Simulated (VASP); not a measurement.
# Workfunction calculation of Mo (part 1 of 2)

- system: Mo (slab, 4 atoms in the cell)
- method: Kohn-Sham DFT of a periodic cell, r2SCAN with rVV10, VASP PAW PBE potentials, recommended (VASP 6.6.1)

The run did not end well. It belongs to a series of runs on one base structure; here: ladder = r2scan-rvv10.

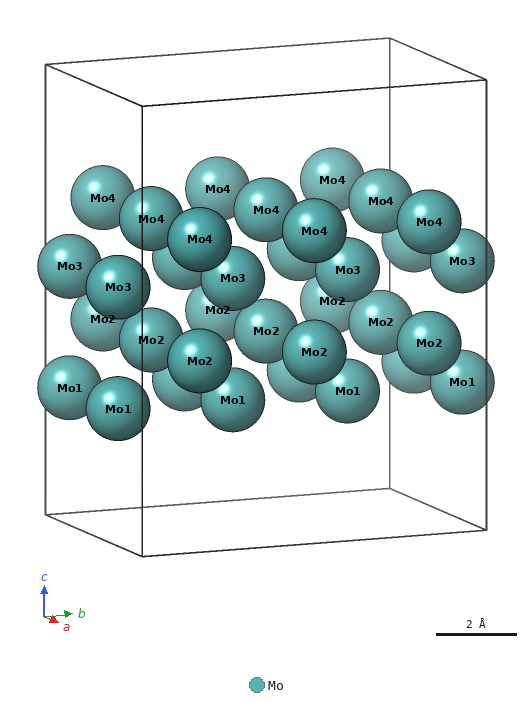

The structure (spheres-only view of the 2 × 3 repeat of the cell, with the vacuum cut short, seen slightly off an axis; atoms are numbered from 1 in the order of the input).

### INCAR
```
SYSTEM = Mo
ALGO = Normal ; BPARAM = 11.95
CPARAM = 0.0093 ; DIPOL = 0.5 0.5 0.500
EDIFF = 1E-6 ; ENCUT = 520
IDIPOL = 3 ; ISIF = 2
ISMEAR = 1 ; IVDW_NL = 2
KPAR = 2 ; LASPH = .TRUE.
LCHARG = .TRUE. ; LDIPOL = .TRUE.
LELF = .TRUE. ; LMIXTAU = .TRUE.
LREAL = .FALSE. ; LUSE_VDW = .TRUE.
LVACPOTAV = .TRUE. ; LVHAR = .TRUE.
LWAVE = .FALSE. ; METAGGA = R2SCAN
NELM = 100 ; PREC = Accurate
SIGMA = 0.1
```

### KPOINTS
```
k-points
0
G
  12 12 1
  0 0 0
```

### POSCAR
```
Mo                                      
1.0
    3.1143104300      0.0000000000      0.0000000000
    0.0000000000      3.1143104300      0.0000000000
    0.0000000000      0.0000000000     26.0762863100
  Mo            
     4
Direct
     0.5000000000000000    0.0000000000000000    0.4145515492211226
     0.0000000000000000    0.5000000000000000    0.4670476993892838
     0.5000000000000000    0.0000000000000000    0.5329484406107167
     0.0000000000000000    0.5000000000000000    0.5854484507788774
```

Run on 2 threads of Intel Xeon (Sapphire Rapids), 64 GiB of memory available, shared host.

Command:
```bash
cat potpaw_PBE.64/Mo_sv/POTCAR > POTCAR
mpirun -np 2 vasp_std > vasp.out
```

### OSZICAR
```
N       E                     dE             d eps       ncg     rms          rms(c)
DAV:   1     0.447733939780E+03    0.44773E+03   -0.35985E+04  2664   0.147E+03
DAV:   2    -0.104499939428E+03   -0.55223E+03   -0.54512E+03  2136   0.426E+02
DAV:   3    -0.125118015066E+03   -0.20618E+02   -0.20123E+02  2446   0.686E+01
DAV:   4    -0.125801714503E+03   -0.68370E+00   -0.67698E+00  2415   0.970E+00
DAV:   5    -0.125820650523E+03   -0.18936E-01   -0.18904E-01  2448   0.141E+00    0.337E+01
DAV:   6    -0.112113780288E+03    0.13707E+02   -0.39190E+01  2473   0.367E+01    0.135E+01
DAV:   7    -0.117219677505E+03   -0.51059E+01   -0.11252E+02  2183   0.438E+01    0.198E+01
DAV:   8    -0.108061305833E+03    0.91584E+01   -0.72110E+01  2188   0.253E+01    0.279E+00
DAV:   9    -0.107323884997E+03    0.73742E+00   -0.19581E+00  2432   0.697E+00    0.263E+00
DAV:  10    -0.106240278024E+03    0.10836E+01   -0.11125E-01  2517   0.214E+00    0.203E+00
[... 80 further cycles ...]
DAV:  91    -0.988247566134E+02   -0.31461E-03   -0.80182E-06  1542   0.179E-02    0.958E-03
DAV:  92    -0.988241558073E+02    0.60081E-03   -0.14690E-05  1698   0.270E-02    0.100E-02
DAV:  93    -0.988240674359E+02    0.88371E-04   -0.49060E-07  1441   0.420E-03    0.102E-02
DAV:  94    -0.988222467102E+02    0.18207E-02   -0.11740E-04  1870   0.741E-02    0.108E-02
DAV:  95    -0.988209354235E+02    0.13113E-02   -0.81579E-05  1925   0.617E-02    0.105E-02
DAV:  96    -0.988206626124E+02    0.27281E-03   -0.46521E-06  1766   0.116E-02    0.953E-03
DAV:  97    -0.988196927499E+02    0.96986E-03   -0.66312E-05  1830   0.576E-02    0.842E-03
DAV:  98    -0.988179232030E+02    0.17695E-02   -0.21879E-04  1860   0.992E-02    0.638E-03
DAV:  99    -0.988171504742E+02    0.77273E-03   -0.14552E-04  1909   0.795E-02    0.702E-03
DAV: 100    -0.988151508072E+02    0.19997E-02   -0.38837E-04  1859   0.122E-01
   1 F= -.98815151E+02 E0= -.98814311E+02  d E =-.251890E-02
```

### Parts of OUTCAR
```
SYSTEM = Mo
   BPARAM = 11.95
   EDIFF = 1E-6
   ENCUT = 520
   ISIF = 2
   ISMEAR = 1
   IVDW_NL = 2
   LASPH = .TRUE.
   LREAL = .FALSE.
   METAGGA = R2SCAN
   NELM = 100
   PREC = Accurate

 ion  position               nearest neighbor table
   1  0.500  0.000  0.415-   2 2.59   2 2.59   2 2.59   2 2.59   3 3.09
   2  0.000  0.500  0.467-   1 2.59   1 2.59   1 2.59   1 2.59   3 2.79   3 2.79   3 2.79   3 2.79
                             4 3.09
   3  0.500  0.000  0.533-   4 2.59   4 2.59   4 2.59   4 2.59   2 2.79   2 2.79   2 2.79   2 2.79
                             1 3.09
   4  0.000  0.500  0.585-   3 2.59   3 2.59   3 2.59   3 2.59   2 3.09

  LATTYP: Found a simple tetragonal cell.
 ALAT       =     3.1143104300
 C/A-ratio  =     8.3730530068

  Lattice vectors:

 A1 = (   3.1143104300,   0.0000000000,   0.0000000000)
 A2 = (   0.0000000000,   3.1143104300,   0.0000000000)
 A3 = (   0.0000000000,   0.0000000000,  26.0762863100)

Analysis of symmetry for initial positions (statically):
=====================================================================
 Subroutine PRICEL returns:
 Original cell was already a primitive cell.

 Routine SETGRP: Setting up the symmetry group for a
 simple tetragonal supercell.

 Subroutine GETGRP returns: Found 16 space group operations
 (whereof  8 operations were pure point group operations)
 out of a pool of 16 trial point group operations.

The static configuration has the point symmetry D_2d.
 The point group associated with its full space group is D_4h.

Analysis of symmetry for dynamics (positions and initial velocities):
=====================================================================
 Subroutine PRICEL returns:
 Original cell was already a primitive cell.

 Routine SETGRP: Setting up the symmetry group for a
 simple tetragonal supercell.

 Subroutine GETGRP returns: Found 16 space group operations
 (whereof  8 operations were pure point group operations)
 out of a pool of 16 trial point group operations.

The dynamic configuration has the point symmetry D_2d.
 The point group associated with its full space group is D_4h.

 Subroutine INISYM returns: Found 16 space group operations
 (whereof  8 operations are pure point group operations),
 and found     1 'primitive' translations

----------------------------------------------------------------------------------------

                                     Primitive cell

  volume of cell :     252.9121

  direct lattice vectors                    reciprocal lattice vectors
     3.114310430  0.000000000  0.000000000     0.321098369  0.000000000  0.000000000
     0.000000000  3.114310430  0.000000000     0.000000000  0.321098369  0.000000000
     0.000000000  0.000000000 26.076286310     0.000000000  0.000000000  0.038349019

  length of vectors
     3.114310430  3.114310430 26.076286310     0.321098369  0.321098369  0.038349019

  position of ions in fractional coordinates (direct lattice)
     0.500000000  0.000000000  0.414551549
     0.000000000  0.500000000  0.467047699
     0.500000000  0.000000000  0.532948441
     0.000000000  0.500000000  0.585448451

  ion indices of the primitive-cell ions
   primitive index   ion index
                 1           1
                 2           2
                 3           3
                 4           4

----------------------------------------------------------------------------------------

 KPOINTS: k-points

Automatic generation of k-mesh.
 Grid dimensions read from file:
 generate k-points for:   12   12    1

 Generating k-lattice:

  Cartesian coordinates                     Fractional coordinates (reciprocal lattice)
     0.026758197  0.000000000  0.000000000     0.083333333  0.000000000  0.000000000
     0.000000000  0.026758197  0.000000000     0.000000000  0.083333333  0.000000000
     0.000000000  0.000000000  0.038349019     0.000000000  0.000000000  1.000000000

  Length of vectors
     0.026758197  0.026758197  0.038349019

  Shift w.r.t. Gamma in fractional coordinates (k-lattice)
     0.000000000  0.000000000  0.000000000

 Subroutine IBZKPT returns following result:
 ===========================================

 Found     28 irreducible k-points:

 Following reciprocal coordinates:
            Coordinates               Weight
  0.000000  0.000000  0.000000      1.000000
  0.083333  0.000000  0.000000      4.000000
  0.166667  0.000000  0.000000      4.000000
  0.250000  0.000000  0.000000      4.000000
  0.333333  0.000000  0.000000      4.000000
  0.416667  0.000000  0.000000      4.000000
  0.500000  0.000000  0.000000      2.000000
  0.083333  0.083333  0.000000      4.000000
  0.166667  0.083333  0.000000      8.000000
  0.250000  0.083333  0.000000      8.000000
  0.333333  0.083333  0.000000      8.000000
  0.416667  0.083333  0.000000      8.000000
  0.500000  0.083333  0.000000      4.000000
  0.166667  0.166667  0.000000      4.000000
  0.250000  0.166667  0.000000      8.000000
  0.333333  0.166667  0.000000      8.000000
  0.416667  0.166667  0.000000      8.000000
  0.500000  0.166667  0.000000      4.000000
  0.250000  0.250000  0.000000      4.000000
  0.333333  0.250000  0.000000      8.000000
  0.416667  0.250000  0.000000      8.000000
  0.500000  0.250000  0.000000      4.000000
  0.333333  0.333333  0.000000      4.000000
  0.416667  0.333333  0.000000      8.000000
 [... further k-points ...]
   k-points           NKPTS =     28   k-points in BZ     NKDIM =     28   number of bands    NBANDS=     33
   number of dos      NEDOS =    301   number of ions     NIONS =      4
   total plane-waves  NPLWV = 112896
   dimension x,y,z NGX =    24 NGY =   24 NGZ =  196
   dimension x,y,z NGXF=    48 NGYF=   48 NGZF=  392
   ions per type =               4
   NGX,Y,Z   is equivalent  to a cutoff of  12.81, 12.81, 12.50 a.u.
   NGXF,Y,Z  is equivalent  to a cutoff of  25.62, 25.62, 24.99 a.u.
 SYSTEM =  Mo
   PREC   = accura    normal or accurate (medium, high low for compatibility)
   ISTART =      0    job   : 0-new  1-cont  2-samecut
   ICHARG =      2    charge: 1-file 2-atom 10-const
   ISPIN  =      1    spin polarized calculation?
   LNONCOLLINEAR =      F non collinear calculations
   LSORBIT =      F    spin-orbit coupling
   LASPH  =      T    aspherical Exc in radial PAW
   ENCUT  =  520.0 eV  38.22 Ry    6.18 a.u.   5.79  5.79 48.48*2*pi/ulx,y,z
   NELM   =    100;   NELMIN=  2; NELMDL= -5     # of ELM steps
   EDIFF  = 0.1E-05   stopping-criterion for ELM
   LREAL  =      F    real-space projection
   EDIFFG = 0.1E-04   stopping-criterion for IOM
   NSW    =      0    number of steps for IOM
   IBRION =     -1    ionic relax: 0-MD 1-quasi-New 2-CG
   NFREE  =      0    steps in history (QN), initial steepest desc. (CG)
   ISIF   =      2    stress and relaxation
   ISYM   =      2    0-nonsym 1-usesym 2-fastsym
   POTIM  = 0.5000    time-step for ionic-motion
   TEBEG  =    0.0;   TEEND  =   0.0 temperature during run
   PSTRESS=    0.0 pullay stress
   NELECT =      56.0000    total number of electrons
   NUPDOWN=      -1.0000    fix difference up-down
   EMIN   =  10.00;   EMAX   =-10.00  energy-range for DOS
   EFERMI =   0.00;   METHOD = LEGACY
   ISMEAR =     1;   SIGMA  =   0.10  broadening in eV -4-tet -1-fermi 0-gaus
   EFERMI_NEDOS =   21; number of points for ismear=-14 and -15
   IALGO  =     38    algorithm
   IMIX   =      4    mixing-type and parameters
     AMIX     =   0.40;   BMIX     =  1.00
     AMIX_MAG =   1.60;   BMIX_MAG =  1.00
  volume/ion in A,a.u.               =      63.23       426.68
  Fermi-wavevector in a.u.,A,eV,Ry     =   0.990408  1.871601 13.346075  0.980909
  Thomas-Fermi vector in A             =   2.122077
   LORBIT       =      0    0 simple, 1 ext, 2 COOP (PROOUT), +10 PAW based schemes
   METAGGA = R2SCAN    functional components
   LHFCALC =     F    Hartree Fock is set to
   AEXX    =    0.0000 exact exchange contribution
   IVDW_NL    =     2    kernel type
   BPARAM     =11.9500
   IVDW    =     0    specifies the selected vdW correction
   LEPSILON=     F    determine dielectric tensor
   LRPA    =     F    only Hartree local field effects (RPA)
 non-spin polarized calculation
 Methfessel and Paxton  Order N= 1 SIGMA  =   0.10
  energy-cutoff  :      520.00
  volume of cell :      252.91
 maximum number of plane-waves:      6880
 NGX is ok and might be reduce to    24
   NGX = 11   NGY = 11   NGZ = 97
```

The VASP run behind this lasted 31 min of wall time on 2 MPI ranks of Intel Xeon Platinum 8488C (Sapphire Rapids). The machine was shared, so the time is rough.
